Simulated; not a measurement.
Re (P6_3/mmc, No. 194): coordinates from a relaxation with DFT PBE, scalar-relativistic, plane waves, PAW.

Space group P6_3/mmc (No. 194). a = 2.774 Å, b = 2.774 Å, c = 4.485 Å, α = 90.00°, β = 90.00°, γ = 120.00°
```tsv
atom	site	symmetry	x	y	z
Re	2d	-6m2	0.3333	0.6667	0.7500
```

What will a dark-field STEM-like image along [210] show? The image is simulated as a sum over atoms of Z^1.8, blurred by a 0.91 Å probe (no channelling). The display is stretched by a gamma of 0.8; percentages refer to the linear signal. Shot noise and the speckle of an amorphous layer were added.

The columns repeat on a rectangular net of 1.39 × 2.24 Å (plane group p2mm). All columns are alike (Re). The shortest distance between visible columns is 1.39 Å in projection. Along the beam the structure repeats every 4.81 Å (by the cell; the image doesn't show it).

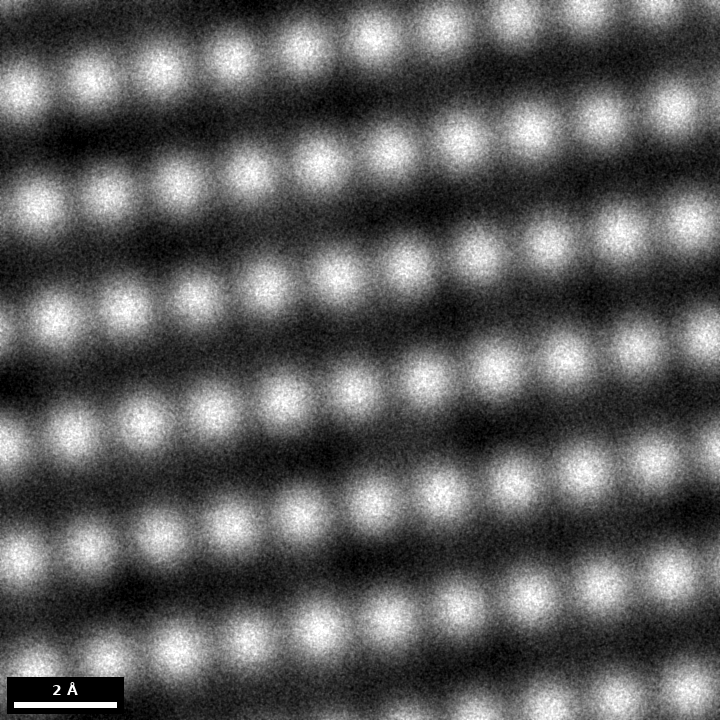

The simulated image.

Cost: a run of the PBE cell relaxation behind this (2 atoms in its input) needed 19 s on 2 threads (processor not recorded). The program was a development build.
